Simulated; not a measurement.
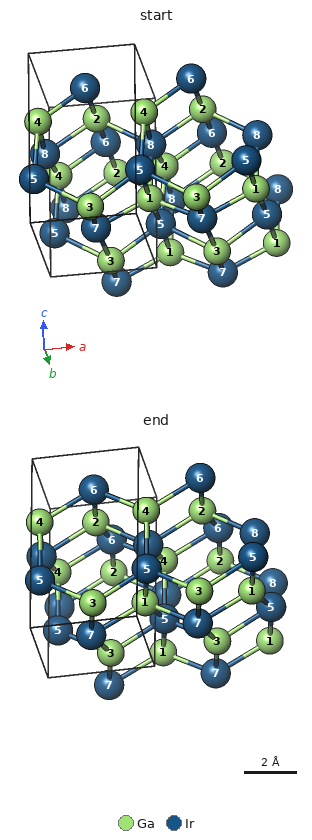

The structure of solid GaIr (a generated structure, set up in P1) (coarse preliminary run) before (top) and after (bottom) a relaxation, at one scale.

Style: ball-and-stick. Shown: the cell of the calculation, repeated 2 × 2 × 1 with one cell outlined, from a free direction.

The calculation used an electronic-structure code, DFT PBE, scalar-relativistic, plane waves, PAW.

The input:
```yaml
crystal:
  lattice:
    - [-2.1152109093, 3.6240194484, -0.0674416066]
    - [0.083278086, -0.0423600424, 4.9409531808]
    - [6.3865937952, 3.6476683316, 0.0759732842]
  atoms:
    - { symbol: Ga, position: [0.9871039755, 0.7501013379, 0.3301067439] }
    - { symbol: Ga, position: [0.4938790882, 0.7496430199, 0.8271706678] }
    - { symbol: Ga, position: [0.5190914546, 0.2594999614, 0.1506531614] }
    - { symbol: Ga, position: [1.0439168277, 0.2171199169, 0.6649846026] }
    - { symbol: Ir, position: [0.9920577709, 0.2593254471, 0.3416686862] }
    - { symbol: Ir, position: [0.4822620901, 0.2553281754, 0.8512859905] }
    - { symbol: Ir, position: [0.4801854921, 0.7391364751, 0.1816243878] }
    - { symbol: Ir, position: [1.001503301, 0.7698456661, 0.6525057598] }
basis:
  ecutwfc: 420
kpoints:
  mp_grid: { grid: [6, 4, 4] }
hamiltonian:
  xc: pbe
scf:
  occupations: { method: gaussian, width: 0.2 }
  lower_state_search: "off"
output:
  forces: true
  stress: true
  eigenvalues: true
relax:
  adjacent_minimum: "off"
  f_tol: 0.025
  max_steps: 60
  cell: { stress_tol: 0.25 }
```

Launched with:
```bash
dft run input.yaml --threads 1 --pin off --max-ram 2560MiB --backend cpu --events-out ev --progress --plain --runs-dir out
```

> Summarise the run.

The run was cut off at its time limit before the relaxation converged, so the last structure is only a point on the way. The atom that moves furthest relative to the cell is Ir7 (0.30 Å along [−1 0 −1]). By element the largest moves are Ir 0.30 Å, Ga 0.26 Å. The drawn cell changes as follows: a 4.197 → 4.229 Å (+0.8 %), b 4.942 → 4.910 Å (−0.6 %), c 7.355 → 7.457 Å (+1.4 %), α 88.8° → 84.9°, β 90.5° → 89.0°, γ 91.8° → 94.0°; the volume changes by +0.9 %. Among the contacts that change: Ga4–Ir6 2.751 → 2.440 Å, Ga4–Ir8 2.216 → 2.476 Å, Ga4–Ir8 (another image) 2.743 → 2.520 Å, Ga3–Ir6 2.206 → 2.426 Å. Bond angles that change, for instance: Ga1–Ir5–Ga1 175.9° → 155.5°, Ir5–Ga1–Ir5 175.9° → 155.5°, Ga2–Ir7–Ga3 84.9° → 99.7°. The space group stays P1 (No. 1). After 2 geometry steps the energy has fallen by 277 meV per atom. Largest force component: 3.7 eV/Å at the start, 0.77 eV/Å at the end. The pressure goes from 8.12 to −0.05 GPa.

The PBE cell relaxation behind this (8 atoms in its input) was stopped at its time limit after 4.6 min of wall time on one thread of Arm Neoverse V1, with a peak memory of 0.65 GiB. The host was shared, and the program was a development build.
